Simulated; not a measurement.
```xyz
2
Lattice="3.9234 0.0000 0.0000 0.0000 3.9234 0.0000 0.0000 0.0000 3.3404" Properties=species:S:1:pos:R:3 pbc="T T T"
Pa    0.0000    0.0000    0.0000
Pa    1.9617    1.9617    1.6702
```

Space group I4/mmm; a generated structure, not necessarily the stable one; built by placing these elements on a known structure type; computed pressure about −3 GPa in this cell; computed without spin polarisation.

Level of theory: DFT PBE, scalar-relativistic, plane waves, PAW.

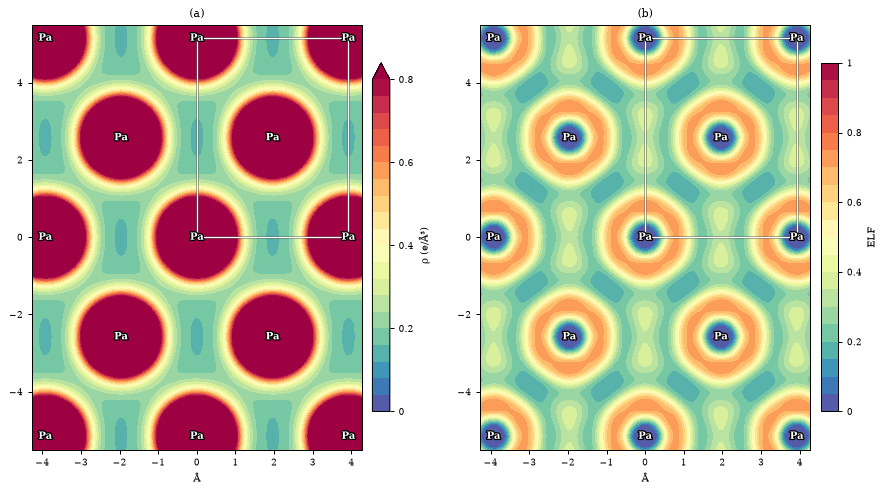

Pa. (a) valence electron density; (b) electron localisation function on the (101) plane of the conventional cell.

In a PAW calculation such maps are meaningful between the atoms, not at the nuclei.

> What does the map show?

The plane passes through Pa nuclei. Pa–Pa (3.24 Å): the density is about 0.23 e/Å³ at the midpoint; the ELF is about 0.15 at the midpoint; no localised pair shows between them. Between the atoms the lowest density in this plane is 0.15 e/Å³. The features right at Pa lie inside the PAW spheres, where the map follows smoothed inner orbitals and isn't to be read closely.

> Metal or insulator at this level of theory?

It is metallic or semimetallic at this level of theory: no gap opens.

Run time: the PBE single point behind this took 6.6 s on 2 threads of Arm Neoverse V2, with a peak memory of 0.51 GiB. The command was `dft run input.yaml --threads 2 --pin off --max-ram 5120MiB --backend cpu --events-out ev --progress --plain --runs-dir out`. The host was shared with other jobs. The program was a development build.
